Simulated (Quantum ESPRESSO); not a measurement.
# CdPbS2 (invented, CuAu-ordered zincblende type): band edges, effective masses and transport, part 5 of 7

How do electrons and holes move in CdPbS2 (invented, CuAu-ordered zincblende type)? Find the band edges, their curvature and the transport coefficients against doping.

Quantum ESPRESSO 7.5; DFT PBEsol, scalar-relativistic, plane waves, GBRV ultrasoft pseudopotentials.

So far, gap on the ground-state mesh (eV): step 3 (relaxation) 1.03. The relaxed cell has a = 4.309, c = 6.315 Å (conventional setting).

## (6) Bands along a path

Eigenvalues along a path through the zone show the dispersion between the points of the mesh.

A path through the symmetry points, for the eye.

bands.in

```
&control
  verbosity = 'high'
   calculation = 'bands'
   prefix = 'x'
   outdir = './tmp'
   pseudo_dir = './pseudo'
/
&system
  nbnd = 29
   ibrav = 0
   nat = 4
   ntyp = 3
   ecutwfc = 40.0
   ecutrho = 240.0
   occupations = 'smearing'
   smearing = 'mv'
   degauss = 0.02
/
&electrons
  diago_full_acc = .true.
  diago_thr_init = 1.0d-9
   conv_thr = 1.0d-12
   mixing_beta = 0.7
   electron_maxstep = 100
/
ATOMIC_SPECIES
 Cd    112.4140  Cd.upf
 Pb    207.2000  Pb.upf
 S      32.0600  S.upf
CELL_PARAMETERS angstrom
     4.309475268    0.000000000    0.000000000
     0.000000000    4.309475268    0.000000000
     0.000000000    0.000000000    6.314595757
ATOMIC_POSITIONS crystal
 Cd     0.000000000   0.000000000   0.000000000
 Pb     0.500000000   0.500000000   0.500000000
 S      0.000000000   0.500000000   0.214411808
 S      0.500000000   0.000000000   0.785588192
K_POINTS crystal
 75
   0.000000000  0.000000000  0.000000000 1
   0.000000000  0.062500000  0.000000000 1
   0.000000000  0.125000000  0.000000000 1
   0.000000000  0.187500000  0.000000000 1
   0.000000000  0.250000000  0.000000000 1
   0.000000000  0.312500000  0.000000000 1
   0.000000000  0.375000000  0.000000000 1
   0.000000000  0.437500000  0.000000000 1
      [... 67 more points cut here ...]
```

Launch:

```sh
$ OMP_NUM_THREADS=1 mpirun -n 4 pw.x -nk 4 -in bands.in > bands.out
```

What it wrote:

```text
[banner, memory and clock lines left out]
Program PWSCF v.7.5

     Atomic positions and unit cell read from directory:
     ./tmp/x.save/

     Message from routine setup:
     using ibrav=0 with symmetry is DISCOURAGED, use correct ibrav instead

     G-vector sticks info

     bravais-lattice index     =            0
     lattice parameter (alat)  =       8.1437  a.u.
     unit-cell volume          =     791.3907 (a.u.)^3
     number of atoms/cell      =            4
     number of atomic types    =            3
     number of electrons       =        38.00
     number of Kohn-Sham states=           29
     kinetic-energy cutoff     =      40.0000  Ry
     charge density cutoff     =     240.0000  Ry
     Exchange-correlation= SLA  PW   PSX  PSC
                           (   1   4  10   8   0   0   0)

     celldm(1)=   8.143728  celldm(2)=   0.000000  celldm(3)=   0.000000
     celldm(4)=   0.000000  celldm(5)=   0.000000  celldm(6)=   0.000000

     crystal axes: (cart. coord. in units of alat)
               a(1) = (   1.000000   0.000000   0.000000 )
               a(2) = (   0.000000   1.000000   0.000000 )
               a(3) = (   0.000000   0.000000   1.465282 )

     reciprocal axes: (cart. coord. in units 2 pi/alat)
               b(1) = (  1.000000  0.000000  0.000000 )
               b(2) = (  0.000000  1.000000  0.000000 )
               b(3) = (  0.000000  0.000000  0.682463 )

     PseudoPot. # 1 for Cd read from file:
     ./pseudo/Cd.upf
     Pseudo is Ultrasoft + core correction, Zval = 12.0
     Using radial grid of  889 points,  6 beta functions with:
                l(1) =   0
                l(2) =   0
                l(3) =   1
                l(4) =   1
                l(5) =   2
                l(6) =   2
     Q(r) pseudized with  6 coefficients,  rinner =    1.000   1.000   1.000
                                                       1.000   1.000

     PseudoPot. # 2 for Pb read from file:
     ./pseudo/Pb.upf
     Pseudo is Ultrasoft + core correction, Zval = 14.0
     Using radial grid of  899 points,  6 beta functions with:
                l(1) =   0
                l(2) =   0
                l(3) =   1
                l(4) =   1
                l(5) =   2
                l(6) =   2
     Q(r) pseudized with  6 coefficients,  rinner =    1.000   1.000   1.000
                                                       1.000   1.000

     PseudoPot. # 3 for S  read from file:
     ./pseudo/S.upf
     Pseudo is Ultrasoft + core correction, Zval =  6.0
     Using radial grid of  907 points,  6 beta functions with:
                l(1) =   0
                l(2) =   0
                l(3) =   1
                l(4) =   1
                l(5) =   2
                l(6) =   2
     Q(r) pseudized with  8 coefficients,  rinner =    1.300   1.300   1.300
                                                       1.300   1.300

     atomic species   valence    mass     pseudopotential
     Cd               12.00   112.41400     Cd( 1.00)
     Pb               14.00   207.20000     Pb( 1.00)
     S                 6.00    32.06000     S ( 1.00)

      8 Sym. Ops. (no inversion) found

   Cartesian axes

     site n.     atom                  positions (alat units)
         1        Cd     tau(   1) = (   0.0000000   0.0000000   0.0000000  )
         2        Pb     tau(   2) = (   0.5000000   0.5000000   0.7326409  )
         3        S      tau(   3) = (   0.0000000   0.5000000   0.3141737  )
         4        S      tau(   4) = (   0.5000000   0.0000000   1.1511081  )

   Crystallographic axes

     site n.     atom                  positions (cryst. coord.)
         1        Cd     tau(   1) = (  0.0000000  0.0000000  0.0000000  )
         2        Pb     tau(   2) = (  0.5000000  0.5000000  0.5000000  )
         3        S      tau(   3) = (  0.0000000  0.5000000  0.2144118  )
         4        S      tau(   4) = (  0.5000000  0.0000000  0.7855882  )

     number of k points=    75  Marzari-Vanderbilt smearing, width (Ry)=  0.0200
                       cart. coord. in units 2pi/alat
        k(    1) = (   0.0000000   0.0000000   0.0000000), wk =   0.0266667
        k(    2) = (   0.0000000   0.0625000   0.0000000), wk =   0.0266667
        k(    3) = (   0.0000000   0.1250000   0.0000000), wk =   0.0266667
        k(    4) = (   0.0000000   0.1875000   0.0000000), wk =   0.0266667
        k(    5) = (   0.0000000   0.2500000   0.0000000), wk =   0.0266667
        k(    6) = (   0.0000000   0.3125000   0.0000000), wk =   0.0266667
        [...]

                       cryst. coord.
        k(    1) = (   0.0000000   0.0000000   0.0000000), wk =   0.0266667
        k(    2) = (   0.0000000   0.0625000   0.0000000), wk =   0.0266667
        k(    3) = (   0.0000000   0.1250000   0.0000000), wk =   0.0266667
        k(    4) = (   0.0000000   0.1875000   0.0000000), wk =   0.0266667
        k(    5) = (   0.0000000   0.2500000   0.0000000), wk =   0.0266667
        k(    6) = (   0.0000000   0.3125000   0.0000000), wk =   0.0266667
        [...]

     Dense  grid:    49627 G-vectors     FFT dimensions: (  45,  45,  60)

     Smooth grid:    27061 G-vectors     FFT dimensions: (  36,  36,  50)

     Dynamical RAM for                 wfc:       1.50 MB

     Dynamical RAM for     wfc (w. buffer):       1.50 MB

     Dynamical RAM for           str. fact:       2.27 MB

     Dynamical RAM for           local pot:       0.00 MB

     Dynamical RAM for          nlocal pot:       3.71 MB

     Dynamical RAM for                qrad:       3.73 MB

     Dynamical RAM for          rho,v,vnew:       5.05 MB

     Dynamical RAM for           G-vectors:       3.05 MB

     Dynamical RAM for          h,s,v(r/c):       0.15 MB

     Dynamical RAM for          <psi|beta>:       0.03 MB

     Dynamical RAM for                 psi:       2.99 MB

     Dynamical RAM for                hpsi:       2.99 MB

     Dynamical RAM for                spsi:       2.99 MB

     Dynamical RAM for      wfcinit/wfcrot:       3.01 MB

     Dynamical RAM for           addusdens:      36.16 MB

     Check: negative core charge=   -0.000004

     The potential is recalculated from file :
     ./tmp/x.save/charge-density

     negative rho (up, down):  3.656E-02 0.000E+00
     Starting wfcs are   26 randomized atomic wfcs +    3 random wfcs

     Band Structure Calculation
     Davidson diagonalization with overlap

     Computing kpt #:     1  of    19 on this pool

     Computing kpt #:     2  of    19 on this pool

     Computing kpt #:     3  of    19 on this pool

     Computing kpt #:     4  of    19 on this pool

     Computing kpt #:     5  of    19 on this pool

     Computing kpt #:     6  of    19 on this pool

     Computing kpt #:     7  of    19 on this pool

     Computing kpt #:     8  of    19 on this pool

     Computing kpt #:     9  of    19 on this pool

     Computing kpt #:    10  of    19 on this pool

     Computing kpt #:    11  of    19 on this pool

     Computing kpt #:    12  of    19 on this pool

     Computing kpt #:    13  of    19 on this pool

     Computing kpt #:    14  of    19 on this pool

     Computing kpt #:    15  of    19 on this pool

     Computing kpt #:    16  of    19 on this pool

     Computing kpt #:    17  of    19 on this pool

     Computing kpt #:    18  of    19 on this pool

     Computing kpt #:    19  of    19 on this pool

     ethr =  1.00E-09,  avg # of iterations = 90.0

     End of band structure calculation

          k = 0.0000 0.0000 0.0000 (  3421 PWs)   bands (ev):

   -10.8920 -10.7963 -10.7841 -10.7841 -10.7540  -7.1855  -6.3682  -2.5196
    -2.5196  -2.4966  -2.1749  -2.1678  -1.7073   2.9792   2.9792   3.4543
     4.2892   4.5809   4.5809   7.4392   7.7869   9.0256   9.0256   9.9049
    12.1735  13.1796  13.9224  13.9224  14.0573

          k = 0.0000 0.0625 0.0000 (  3401 PWs)   bands (ev):

   -10.8906 -10.7967 -10.7858 -10.7840 -10.7536  -7.1707  -6.3666  -2.5455
    -2.5192  -2.4668  -2.1702  -2.1663  -1.7084   2.8922   2.9985   3.3361
     4.2651   4.5721   4.6577   7.4978   7.8303   9.0170   9.0417   9.9650
    12.1850  13.2055  13.8126  13.8614  14.0664

          k = 0.0000 0.1250 0.0000 (  3387 PWs)   bands (ev):

   -10.8866 -10.7978 -10.7908 -10.7838 -10.7524  -7.1273  -6.3628  -2.5758
    -2.5179  -2.4237  -2.1772  -2.1475  -1.7078   2.6869   3.0400   3.0555
     4.1773   4.5451   4.8279   7.6378   7.9260   9.0521   9.0882  10.1351
    12.2037  13.0837  13.5388  13.9197  14.1145

          k = 0.0000 0.1875 0.0000 (  3385 PWs)   bands (ev):

   -10.8806 -10.7996 -10.7983 -10.7836 -10.7505  -7.0589  -6.3592  -2.6000
    -2.5161  -2.3758  -2.1878  -2.1373  -1.6937   2.4557   2.6614   3.1469
     4.0054   4.4982   5.0165   7.8070   8.0017   9.1600   9.2003  10.3901
    12.2408  12.7508  13.1960  14.0135  14.3840

     [... levels at further points cut ...]
          k = 0.5000 0.5000 0.3412 (  3384 PWs)   bands (ev):

   -10.8354 -10.8354 -10.8193 -10.7969 -10.7324  -6.2899  -6.2899  -2.4062
    -2.3316  -2.3023  -2.2212  -2.0178  -2.0178   0.8954   2.3717   2.4907
     2.4907   2.9254   5.8175   8.3486   8.3486  10.2624  10.5882  10.5882
    10.8056  11.4092  13.5072  14.0393  15.3134

     XML data file, pseudopotentials, collected wavefunctions
```

Run time: 57 s. Hardware: 4 MPI ranks of Arm Neoverse V1, shared host; peak memory 0.09 GiB; 3.8 min of CPU time.

Electronic bands along the path, in eV, zero at the Fermi or highest occupied level of the dense run; v1 is the highest filled band, c1 the lowest empty one:

```
    point     v4     v3     v2     v1    c1    c2    c3    c4
        Γ  -3.07  -2.24  -1.95  -1.95  0.91  1.26  2.50  2.50
        X  -3.70  -2.70  -2.52  -1.00  1.86  2.23  2.33  2.98
        M  -3.75  -3.75  -3.33  -1.42  0.45  0.45  2.59  4.89
        Γ  -3.07  -2.24  -1.95  -1.95  0.91  1.26  2.50  2.50
        Z  -3.06  -2.64  -2.64  -0.86  0.43  2.14  2.25  3.10
        R  -2.68  -2.56  -2.50  -2.40  0.33  2.72  3.00  3.16
        A  -4.04  -4.04  -3.60  -0.71  1.82  1.82  3.74  4.06
        Z  -3.06  -2.64  -2.64  -0.86  0.43  2.14  2.25  3.10
jump to X  -3.70  -2.70  -2.52  -1.00  1.86  2.23  2.33  2.98
        R  -2.68  -2.56  -2.50  -2.40  0.33  2.72  3.00  3.16
jump to M  -3.75  -3.75  -3.33  -1.42  0.45  0.45  2.59  4.89
        A  -4.04  -4.04  -3.60  -0.71  1.82  1.82  3.74  4.06
```

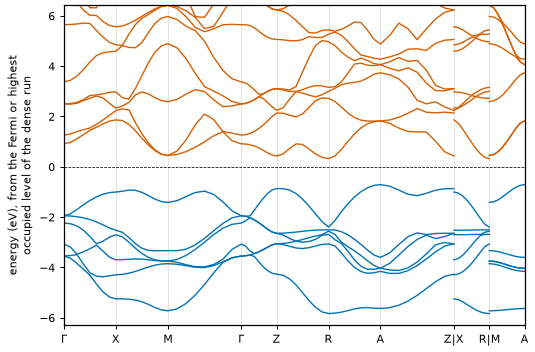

Electronic bands along the path; lines of filled and empty bands in two colours.

On this path the gap is indirect, 1.03 eV, with the valence top at A and the conduction bottom at R. The least direct gap is 1.29 eV.

[end of part 5 of 7]

[Launcher and loader lines and one remark on files are left out of these logs.]

[Logs are printed without paths, hosts, clocks, repeated set-up lines and the standing remarks that a program may print on its own settings, such as how far it seeks lower states.]

[Hosts, paths, dates, database ids (printed as entryN), source tags and the programs' standing remarks are cut or masked in the printed files.]
